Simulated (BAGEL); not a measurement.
# C4H5 (SMILES C=C1[CH]C1) at UHF/STO-3G (density fitting with qzvpp-jkfit)

Aim: the energy change on altering one bond length of C4H5 at UHF/STO-3G (density fitting with qzvpp-jkfit), from 2 runs. 

Program for the calculation: BAGEL 1.2.2.

2 further runs of the same task are left out: 2 set aside as unsound or not needed. Runs told in other sessions of the task aren't counted.

### 1 The system as given

The species is C4H5 (9 atoms), meant as a doublet with charge 0. SMILES: `C=C1[CH]C1`. The shape is that of a GFN2-xTB optimisation.

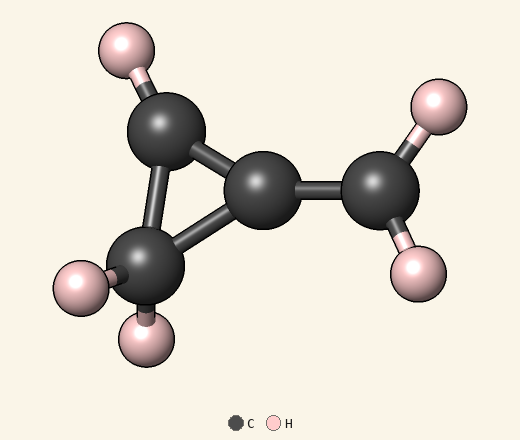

The structure, seen from a chosen angle (carbon dark grey, hydrogen pink).

### 2 The energy at UHF/STO-3G (density fitting with qzvpp-jkfit)

Contents of job.json:

```json
{ "bagel" : [

{
  "title" : "molecule",
  "basis" : "sto-3g",
  "df_basis" : "qzvpp-jkfit",
  "angstrom" : "true",
  "geometry" : [
    { "atom" : "C", "xyz" : [      -0.542950,       1.310160,      -0.713520 ] },
    { "atom" : "C", "xyz" : [       0.014680,       0.206510,      -0.192170 ] },
    { "atom" : "C", "xyz" : [       0.998030,      -0.729700,      -0.150670 ] },
    { "atom" : "C", "xyz" : [      -0.093910,      -0.874990,       0.837430 ] },
    { "atom" : "H", "xyz" : [      -0.079730,       1.830940,      -1.534200 ] },
    { "atom" : "H", "xyz" : [      -1.466440,       1.705100,      -0.328690 ] },
    { "atom" : "H", "xyz" : [       1.907270,      -1.138980,      -0.513020 ] },
    { "atom" : "H", "xyz" : [      -0.829920,      -1.664850,       0.712030 ] },
    { "atom" : "H", "xyz" : [       0.092970,      -0.644200,       1.882800 ] }
  ]
},

{
  "title" : "uhf",
  "nopen" : 1
},

{
  "title" : "print",
  "file" : "orbitals.molden",
  "orbitals" : "true"
}

]}
```

Run with:

```
$ BAGEL_NUM_THREADS=1 BAGEL job.json > job.out
```

Standard output:

```text
* using 1 threads per process

  ===============================================================
  ===============================================================

  *** Geometry ***

  { "atom" : "C", "xyz" : [     -1.026027,      2.475844,     -1.348357 ] },
  { "atom" : "C", "xyz" : [      0.027741,      0.390247,     -0.363149 ] },
  { "atom" : "C", "xyz" : [      1.886003,     -1.378933,     -0.284725 ] },
  { "atom" : "C", "xyz" : [     -0.177464,     -1.653491,      1.582513 ] },
  { "atom" : "H", "xyz" : [     -0.150668,      3.459975,     -2.899218 ] },
  { "atom" : "H", "xyz" : [     -2.771170,      3.222172,     -0.621134 ] },
  { "atom" : "H", "xyz" : [      3.604218,     -2.152360,     -0.969467 ] },
  { "atom" : "H", "xyz" : [     -1.568322,     -3.146111,      1.345542 ] },
  { "atom" : "H", "xyz" : [      0.175688,     -1.217362,      3.557976 ] },

  Number of auxiliary basis functions:      390

  Since a DF basis is specified, we compute 2- and 3-index integrals:
    o Being stored without compression. Storage requirement is 0.002 GB

  Number of basis functions:       25
  Number of electrons      :       29

    * METHOD: MOLECULE                             0.09

  *** Open-shell HF ***

  === Nuclear Repulsion ===
   102.5945992933

      * DIIS with orbital gradients will be used.

  === UHF iteration (sto-3g) ===
      0       -152.31721079          0.01764038           0.01
      1       -152.36043008          0.00511776           0.01
      2       -152.37209712          0.00150501           0.01
      3       -152.37840407          0.00060910           0.01
      4       -152.38071046          0.00032439           0.01
      5       -152.38238460          0.00024856           0.01
      6       -152.38323219          0.00008356           0.01
      7       -152.38324981          0.00002645           0.01
      8       -152.38325167          0.00000718           0.01
      9       -152.38325236          0.00000210           0.01
     10       -152.38325246          0.00000104           0.01
     11       -152.38325251          0.00000061           0.01
     12       -152.38325255          0.00000032           0.01
     13       -152.38325255          0.00000006           0.01
     14       -152.38325255          0.00000003           0.01
     15       -152.38325255          0.00000002           0.01
     16       -152.38325255          0.00000000           0.01
    * SCF iteration converged.

    * S^2 (UHF) is 1.0334

    * Permanent dipole moment:
           (   -0.075476,    -0.030009,     0.086150) a.u.

    * METHOD: UHF                                  0.21

    * METHOD: PRINT                                0.00

  ===============================================================
```

Run time: 0.46 s. Hardware: 1 thread of Arm Neoverse V2, shared host.

### 3 The distorted shape at the same level

Contents of calc.json:

```json
{ "bagel" : [

{
  "title" : "molecule",
  "basis" : "sto-3g",
  "df_basis" : "qzvpp-jkfit",
  "angstrom" : true,
  "geometry" : [
    { "atom" : "C", "xyz" : [    0.565229,    0.836236,   -1.175312 ] },
    { "atom" : "C", "xyz" : [    1.122859,   -0.267414,   -0.653962 ] },
    { "atom" : "C", "xyz" : [    2.106209,   -1.203624,   -0.612462 ] },
    { "atom" : "C", "xyz" : [    1.014269,   -1.348914,    0.375638 ] },
    { "atom" : "H", "xyz" : [    1.028449,    1.357016,   -1.995992 ] },
    { "atom" : "H", "xyz" : [   -1.466440,    1.705100,   -0.328690 ] },
    { "atom" : "H", "xyz" : [    3.015449,   -1.612904,   -0.974812 ] },
    { "atom" : "H", "xyz" : [    0.278259,   -2.138774,    0.250238 ] },
    { "atom" : "H", "xyz" : [    1.201149,   -1.118124,    1.421008 ] }
  ]
},
{ "title" : "uhf", "nopen" : 1 },
{ "title" : "print", "file" : "orbitals.molden", "orbitals" : true }

]}
```

Run with:

```
$ BAGEL_NUM_THREADS=1 BAGEL calc.json > calc.out
```

Standard output:

```text
* using 1 threads per process

  ===============================================================
  ===============================================================

  *** Geometry ***

  { "atom" : "C", "xyz" : [      1.068128,      1.580257,     -2.221018 ] },
  { "atom" : "C", "xyz" : [      2.121896,     -0.505339,     -1.235809 ] },
  { "atom" : "C", "xyz" : [      3.980158,     -2.274520,     -1.157385 ] },
  { "atom" : "C", "xyz" : [      1.916691,     -2.549078,      0.709853 ] },
  { "atom" : "H", "xyz" : [      1.943487,      2.564389,     -3.771878 ] },
  { "atom" : "H", "xyz" : [     -2.771170,      3.222172,     -0.621134 ] },
  { "atom" : "H", "xyz" : [      5.698373,     -3.047947,     -1.842128 ] },
  { "atom" : "H", "xyz" : [      0.525833,     -4.041697,      0.472881 ] },
  { "atom" : "H", "xyz" : [      2.269843,     -2.112948,      2.685316 ] },

  Number of auxiliary basis functions:      390

  Since a DF basis is specified, we compute 2- and 3-index integrals:
    o Being stored without compression. Storage requirement is 0.002 GB

  Number of basis functions:       25
  Number of electrons      :       29

    * METHOD: MOLECULE                             0.09

  *** Open-shell HF ***

  === Nuclear Repulsion ===
    99.8245642774

      * DIIS with orbital gradients will be used.

  === UHF iteration (sto-3g) ===
      0       -151.83011909          0.04098152           0.01
      1       -151.80478388          0.04595695           0.01
      2       -151.74789761          0.05230334           0.01
      3       -152.05054837          0.02339286           0.01
      4       -152.14834425          0.01288238           0.01
      5       -152.20862360          0.00298309           0.01
      6       -152.21335477          0.00080692           0.01
      7       -152.21461454          0.00033618           0.01
      8       -152.21497037          0.00017792           0.01
      9       -152.21516823          0.00007195           0.01
     10       -152.21520574          0.00002198           0.01
     11       -152.21520757          0.00001011           0.01
     12       -152.21520811          0.00000372           0.01
     13       -152.21520819          0.00000142           0.01
     14       -152.21520820          0.00000060           0.01
     15       -152.21520820          0.00000031           0.01
     16       -152.21520821          0.00000016           0.01
     17       -152.21520821          0.00000005           0.01
     18       -152.21520821          0.00000002           0.01
     19       -152.21520821          0.00000001           0.01
     20       -152.21520821          0.00000001           0.01
    * SCF iteration converged.

    * S^2 (UHF) is 2.0236

    * Permanent dipole moment:
           (   -0.165275,     0.007078,     0.124621) a.u.

    * METHOD: UHF                                  0.26

    * METHOD: PRINT                                0.00

  ===============================================================
```

Wall time 0.5 s (1 thread of Arm Neoverse V2, shared host).

### 4 What came out

Level: UHF/STO-3G (density fitting with qzvpp-jkfit).

```
                                                         quantity          value
                                        first shape: total energy  -152.38325 Eh
                                       first shape: dipole moment         0.30 D
                                                first shape: ⟨S²⟩          1.033
                                    distorted shape: total energy  -152.21521 Eh
                                   distorted shape: dipole moment         0.53 D
                                            distorted shape: ⟨S²⟩          2.024
energy change with the C1–H6 bond stretched from 1.076 to 2.366 Å       4.573 eV
```

With the C1–H6 bond stretched from 1.076 to 2.366 Å the energy rises by 4.57 eV (441 kJ/mol). The first shape isn't relaxed at this level, so the change isn't measured from a minimum. The minimal basis adds a large error of its own. ⟨S²⟩ (first shape) is 1.03 where a pure doublet has 0.75: the reference is spin-contaminated. ⟨S²⟩ (distorted shape) is 2.02 where a pure doublet has 0.75: the reference is spin-contaminated.
